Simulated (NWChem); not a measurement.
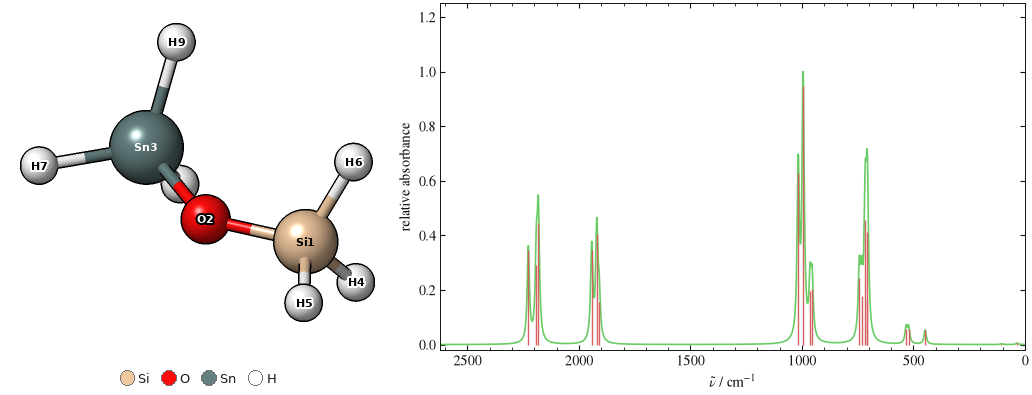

Infrared spectrum of SnSiH₆O, SMILES [SiH3][O][SnH3], singlet. Unscaled harmonic wavenumbers and double-harmonic intensities, B3LYP/def2-SVP (dispersion D3(BJ)) in NWChem, at a geometry relaxed at this level, isolated molecule. Lorentzian lines of 12 cm⁻¹ full width. Close modes add up in the curve.

Which is the highest mode?

2227.0 cm⁻¹ (147.6 km/mol).

List the modes.

```tsv
cm⁻¹	km/mol
35.5	2.4
57.7	0.0
105.5	1.4
447.6	22.1
521.8	24.6
533.0	24.6
706.3	175.8
709.1	71.2
716.4	193.7
732.2	75.6
742.8	103.2
954.5	85.9
963.5	83.3
994.8	402.3
1016.6	266.3
1909.4	66.2
1920.0	172.4
1942.9	147.2
2182.1	189.4
2190.9	124.5
2227.0	147.6
```

Caveats: core potentials past krypton; double-zeta basis.

Cost: the NWChem run behind this (9 atoms in its input) needed 11 min on one thread of Intel Xeon at 2.6 GHz (Ice Lake). Launch command: `nwchem m1.nw > m1.out`. The host was shared with other jobs.
